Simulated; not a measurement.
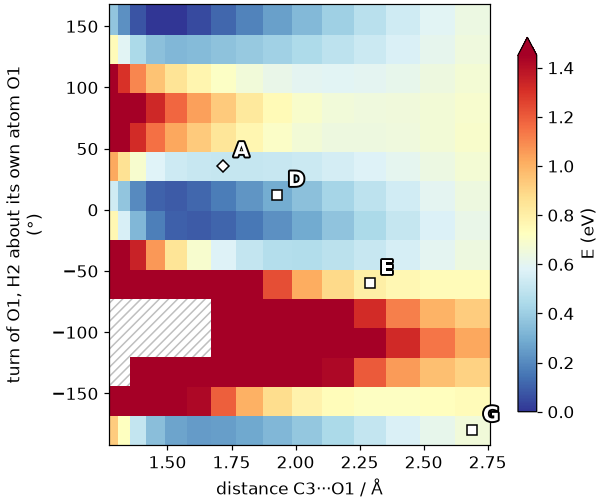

CHO2, charge −1. The turn is about an axis along (−0.83, 0.55, 0.02) in the frame of the relaxed pair, normal to the line between the partners. The first coordinate is: distance C3···O1; the second: turn of O1, H2 about its own atom O1. The grid has 15 × 15 points. At 14 points there is no value (left out of the scan, as a rule where atoms come close). Points are written as (first, second). Energies: eV, counted from the lowest grid point. Energies and slopes of some neighbouring points disagree (a jump in structure or state, or too coarse a mesh). The restricted reference is unstable at some or all points, so the energies there are unreliable. The calculation used an electronic-structure code, RHF-MP2, frozen core/def2-TZVPD.

Drawn: one coloured cell a grid point, one colour for all values above the top of the scale, hatched blanks where no value was computed, lettered points.

Rank the lettered points by energy, lowest first.

D (0.29 eV), A (0.51 eV), G (0.66 eV), E (0.80 eV).

Time and hardware: the MP2/def2-TZVPD run behind this (4 atoms in its input) took 7.6 min (wall time) on one thread of Intel Xeon 6975P-C (Granite Rapids). The host was shared, so the time is rough. The program was a development build.
